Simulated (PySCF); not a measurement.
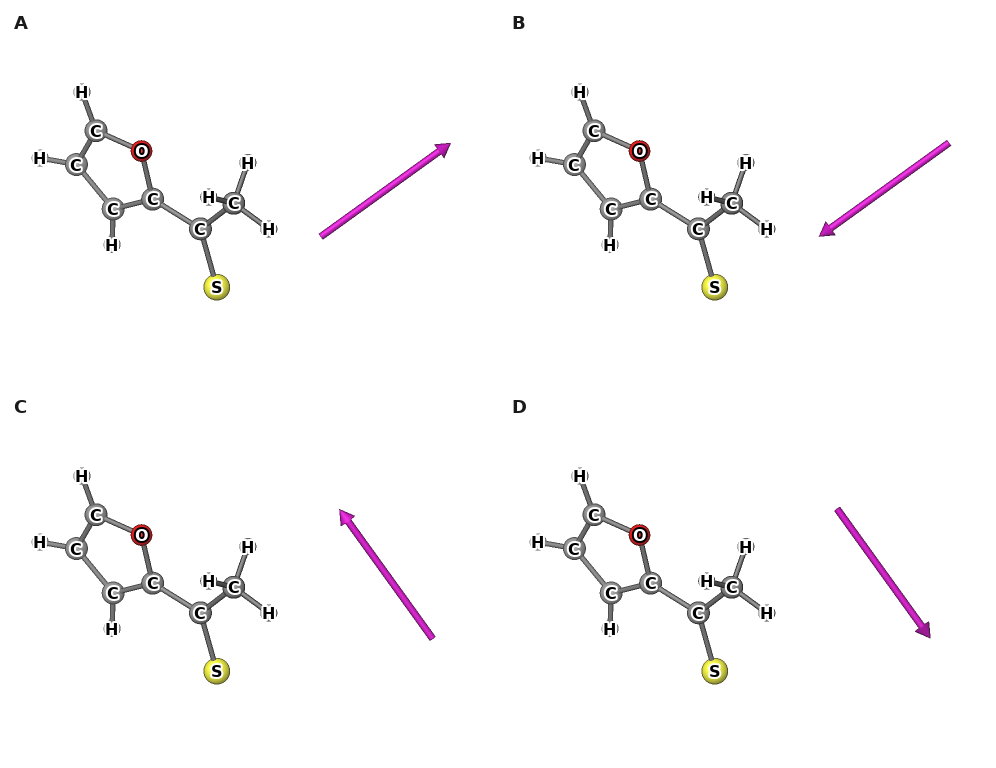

The same molecule four times, each with an arrow. The geometry was computed by an optimisation with PBE0-D3(BJ)/def2-SVP. No frequency run is at hand to confirm it as a minimum. Method: B3LYP/pcJ-1, gas phase (PySCF 2.14.0).

Which arrow points along the dipole moment, from the negative to the positive end?

C. The dipole moment is 3.53 D.

The B3LYP/pcJ-1 indirect spin-spin coupling run behind this (14 atoms in its input) took 58 s on one thread (processor not recorded).
